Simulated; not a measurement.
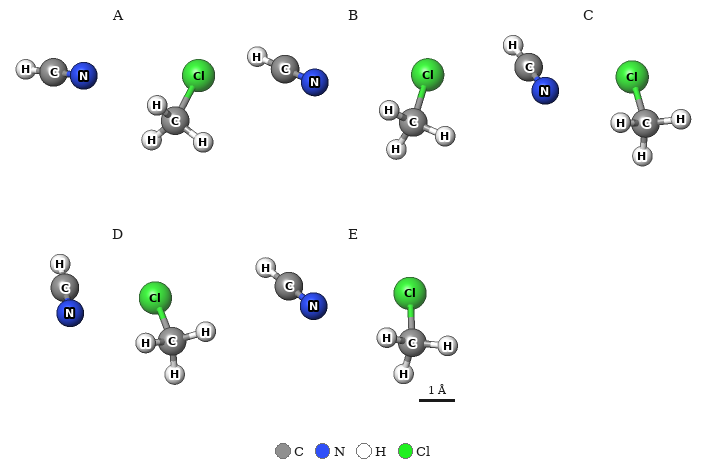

5 geometries from one relaxation of C₂H₄ClN (coarse preliminary run), in shuffled order. The picture is a ball-and-stick view, seen from a free direction.

The calculation used RKS PBE-D4/def2-SVP. Set-up: force threshold 0.03 eV/Å; at most 250 steps.

**Order the frames from highest to lowest energy.**

A, B, E, C, D. They are steps 0, 5, 8, 10, 15, at +19.9 kJ/mol, +9.10 kJ/mol, +6.30 kJ/mol, +2.47 kJ/mol relative to the last. The largest move after the best rigid fit is that of the Cl atom, 1.27 Å. By element the largest moves are Cl 1.27 Å, H 1.24 Å, N 0.69 Å, C 0.35 Å. Near-neighbour distances that change, for instance: C–N 1.138 → 1.168 Å, C–H 1.059 → 1.087 Å, C–H 1.086 → 1.106 Å, C–Cl 1.779 → 1.797 Å. After 14 accepted moves (15 points after the start) the energy has fallen by 19.9 kJ/mol. The largest force component goes from 2.5 to 0.021 eV/Å. The line search rejected the trial step at point 2 of the run.

Limits of the set-up: the start holds two separate molecules, 2.4 Å apart at their closest, whose relative position is a soft coordinate.

Timing: the run behind this (8 atoms in its input) needed 11 s of wall time on 4 threads of Arm Neoverse V1. Command: `dft run in.yaml --threads 4 --pin off --events-out ev --progress --plain --max-ram 9574MiB`. The host was shared, so the time is rough. The program was a development build.
